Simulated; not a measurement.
# Density of states of MXene Nb₃C₂

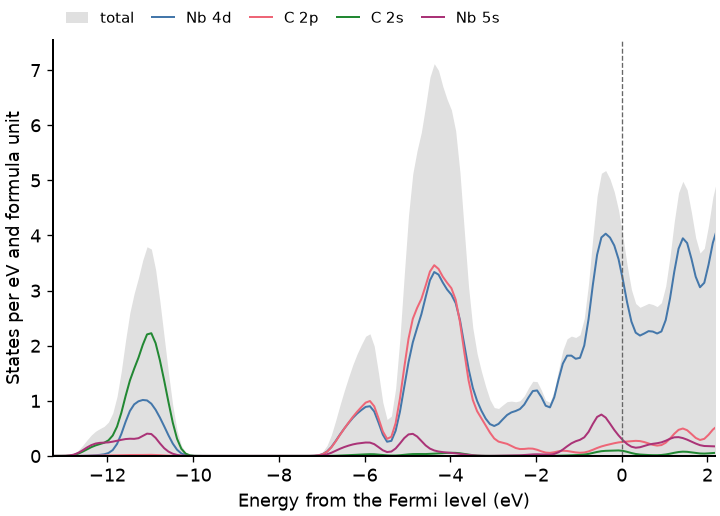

MXene Nb₃C₂, with a = 3.161 Å in the plane. A PBE calculation by the program (a plane-wave cutoff of 420 eV and 12 × 12 × 1 k-points). The curves are smoothed (Gaussian, σ = 0.15 eV). Zero is the Fermi level.

At the Fermi level the density of states is 4.3 states per eV and formula unit, mostly Nb 4d (81 %). From the Fermi level filled states run without a break down to −7.0 eV; the lowest 1 eV of this range is a mix of C 2p (43 %), Nb 4d (42 %) and Nb 5s (13 %). In the bands from −7.0 to −0.1 eV the Nb 4d states hold 3.6 electrons per atom, on average at −2.8 eV.

Measured cost: 5.5 s on 4 threads of Arm Neoverse V2, shared host (SCF, states at listed k-points, fields at the nuclei and DOS, PBE, Nb3C2, 5 atoms, k-mesh 12×12×1, cutoff 420 eV).
